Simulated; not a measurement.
# Calculations on BH3SOF2

**1. Relaxation**

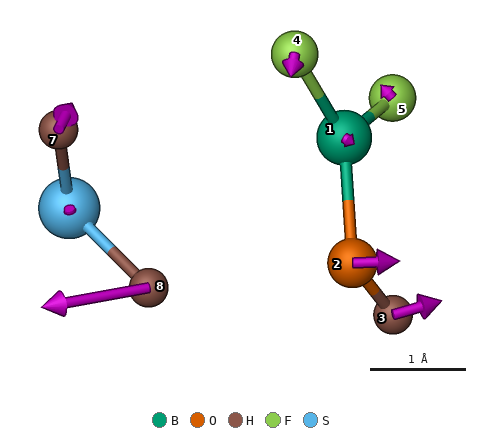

This is a relaxation of BH$_{3}$SOF$_{2}$. The starting structure is drawn; purple arrows show the displacements, 2 times their true length. The two geometries are superimposed by the best rigid fit.

A ball-and-stick model, seen face on.

The run was meant to prepare an end point of a later path (reaction) calculation, from a guessed geometry; whether the relaxed structure still is that end point isn't judged here.

The calculation used an electronic-structure code, RKS r2SCAN/def2-SVP.

Input file:
```yaml
crystal:
  periodic: [false, false, false]
  atoms:
    - { symbol: B, position_ang: [-0.004073, -0.181916, 0.176923] }
    - { symbol: O, position_ang: [-0.251018, -0.588407, 1.471937] }
    - { symbol: H, position_ang: [-1.188637, -0.773161, 1.612921] }
    - { symbol: F, position_ang: [1.243417, 0.063803, -0.181816] }
    - { symbol: F, position_ang: [-0.967489, -0.123874, -0.731849] }
    - { symbol: S, position_ang: [-0.068856, 2.667701, 1.376116] }
    - { symbol: H, position_ang: [1.217722, 2.446108, 1.029223] }
    - { symbol: H, position_ang: [-0.088765, 1.518047, 2.137243] }
basis:
  gaussian: { orbitals: def2-SVP }
hamiltonian:
  xc: r2scan
relax:
  f_tol: 0.03
  max_steps: 50
```

Launched with:
```bash
dft run input.yaml --threads 2 --pin off --max-ram 3072MiB --backend cpu --events-out ev --progress --plain --runs-dir out
```

Which element moves most?

Hydrogen: up to 0.62 Å, against 0.26 Å for oxygen.

What happened in the run?

After 11 geometry steps the energy has fallen by 6.72 kJ/mol. Largest force component: 0.93 eV/Å at the start, 0.027 eV/Å at the end. H8 moves most after the best rigid fit: 0.62 Å. By element the largest moves are H 0.62 Å, O 0.26 Å, F 0.14 Å, B 0.07 Å, S 0.05 Å. Among the contacts that change: B1–O2 1.380 → 1.349 Å, S6–H8 1.379 → 1.351 Å, B1–F4 1.321 → 1.327 Å. The run took 30 s on 2 threads of AMD EPYC 7R43 64-Core Processor (Zen 3), with other jobs on the host, peak memory 0.18 GiB.

Limits of the set-up: the start holds two separate molecules, 2.2 Å apart at their closest, whose relative position is a soft coordinate and is computed without a dispersion correction.

**2. Relaxation**

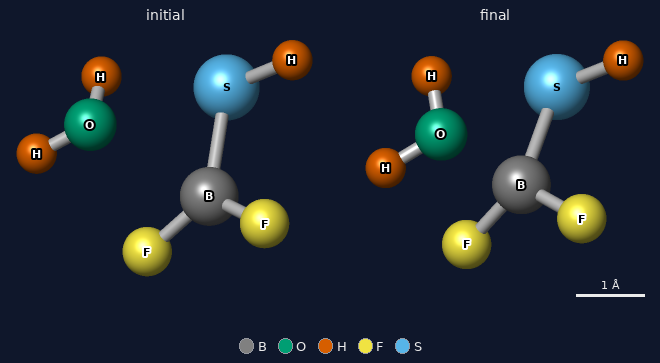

The structure of BH$_{3}$SOF$_{2}$ before (left) and after (right) a relaxation, at one scale.

The picture is a ball-and-stick view, seen at a tilt.

The run was meant to prepare an end point of a later path (reaction) calculation, from a guessed geometry; whether the relaxed structure still is that end point isn't judged here.

These are results of an electronic-structure code, RKS r2SCAN/def2-SVP, not measurements. Set-up: no spin polarisation; force threshold 0.03 eV/Å; at most 50 steps.

### What changed between the two?

Over 8 accepted moves (9 points after the start) the energy falls by 17.0 kJ/mol. Largest force component: 0.77 eV/Å at the start, 0.016 eV/Å at the end. The line search rejected the trial step at point 1 of the run, counted from 0. The atom that moves furthest after the best rigid fit is the O atom (0.44 Å). Largest moves by element: O 0.44 Å, B 0.37 Å, H 0.36 Å, F 0.23 Å, S 0.01 Å. Some distances before and after: B–O 2.603 → 1.795 Å, B–F 1.324 → 1.358 Å, B–S 1.866 → 1.885 Å, H–O 0.986 → 0.975 Å. Bond angles that change, for instance: F–B–S 121.4° → 117.9°, F–B–S 117.8° → 114.4°, H–O–H 103.1° → 106.4°. Cost: 25 s on 2 threads of AMD EPYC 7R43 64-Core Processor (Zen 3), on a shared host, peak memory 0.18 GiB.

Limits of the set-up: the start holds two separate molecules, 2.6 Å apart at their closest, whose relative position is a soft coordinate and is computed without a dispersion correction.

**3. Path**

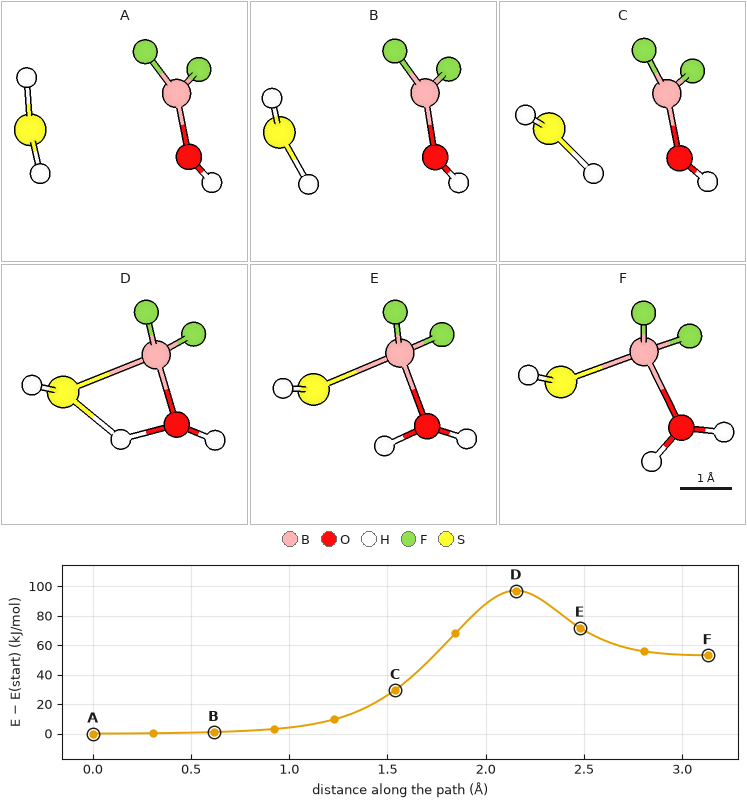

NEB run on BH3SOF2, made up at the start of BHOF2 and H2S. Images are numbered from 0 (start) to 10 (end). Frames A to F are images 0, 2, 5, 7, 8, 10. The picture is a ball-and-stick view, seen face on.

All numbers below come from an electronic-structure code, RKS r2SCAN/def2-SVP. Settings: 9 movable images; climbing image; force threshold 0.03 eV/Å; iteration limit 49; starting path through a guess of the saddle point.

> Describe the mechanism and the energy profile.

The highest point, image 7, lies 97.2 kJ/mol above the start and 44.0 kJ/mol above the end; the end is at +53.2 kJ/mol relative to the start. Breaking: H–S (1.35 → 2.57 Å). Forming: B–S (3.15 → 1.88 Å), H–O (3.00 → 0.97 Å). The band converged in 20 iterations, with a climbing image at the top. At the top, the vibrational analysis gives one imaginary mode (1037i cm⁻¹), as a transition state must have.

Limits of the set-up: the start holds two separate molecules, 2.6 Å apart at their closest, whose relative position is a soft coordinate and is computed without a dispersion correction.

Cost: 6.4 min on 2 threads of AMD EPYC 7R43 64-Core Processor (Zen 3), with other jobs on the host, peak memory 0.17 GiB.
